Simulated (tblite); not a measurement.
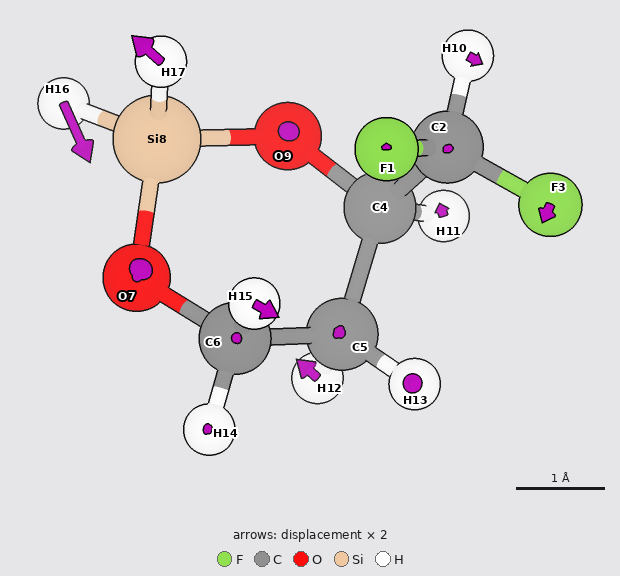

A relaxation of C4H8F2O2Si. The starting structure is drawn; purple arrows show the displacements, magnified 2 times. The two geometries are superimposed by the best rigid fit.

The picture is a ball-and-stick view, seen face on.

The calculation used GFN2-xTB geometry optimisation, gas phase in tblite 0.8.0. 

Atoms of which element are displaced furthest, and by how much?

Hydrogen: up to 0.41 Å, against 0.24 Å for oxygen.

What did the optimiser do to the structure, and how much energy did it gain?

H16 moves most after the best rigid fit: 0.41 Å. By element the largest moves are H 0.41 Å, O 0.24 Å, F 0.13 Å, C 0.08 Å, Si 0.04 Å. Near-neighbour distances that change, for instance: O7–Si8 1.663 → 1.625 Å, C4–O9 1.423 → 1.391 Å, Si8–O9 1.672 → 1.645 Å, Si8–H16 1.473 → 1.449 Å. Among the angles between lasting bonds that change: H16–Si8–H17 111.6° → 117.8°, O9–Si8–H16 110.4° → 105.2°, C6–O7–Si8 117.4° → 122.2°. Among other motions, torsion angles change about O7–Si8 by about 20°, Si8–O9 by about 20°. The energy falls by 0.186 eV in 73 geometry steps.
